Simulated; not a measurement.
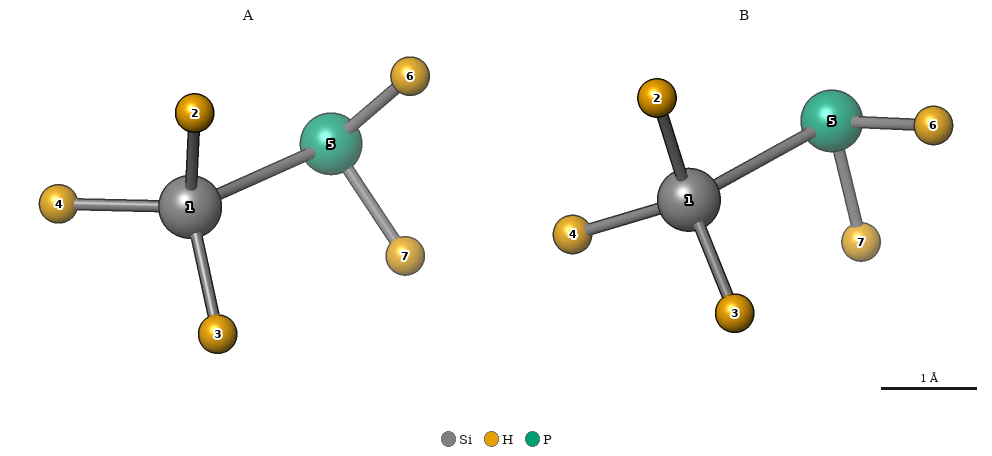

Two geometries of SiPH5, drawn at one scale. One is the start of a relaxation, the other its converged end. Style: ball-and-stick. Shown at a tilt.

These are results of RKS PBE0-D4/def2-TZVP, not measurements. Set-up: force threshold 0.005 eV/Å; at most 200 steps.

Which one is relaxed?

Answer. Structure B is the relaxed one. It is one of the separated products of a reaction. Over 9 accepted moves (10 points after the start) the energy falls by 0.068 eV. Largest force component: 0.5 eV/Å at the start, 0.0032 eV/Å at the end. The line search rejected the trial step at point 6 of the run, counted from 0. The largest moves after the best rigid fit, 0.63 Å, are those of H6 and H7. By element the largest moves are H 0.63 Å, P 0.30 Å, Si 0.11 Å. Among the contacts that change: Si1–H2 1.493 → 1.486 Å. Bond angles that change, for instance: H4–Si1–P5 111.0° → 108.1°, H2–Si1–H4 106.5° → 108.9°. Among other motions, groups turn about Si1–P5 by about 50°.

Run time: a run of the PBE0-D4/def2-TZVP relaxation behind this (7 atoms in its input) took 9 s on 4 threads of Arm Neoverse V1. The command was `dft run in.yaml --threads 4 --pin off --events-out ev --progress --plain --max-ram 9574MiB`. The host was shared, and the program was a development build.
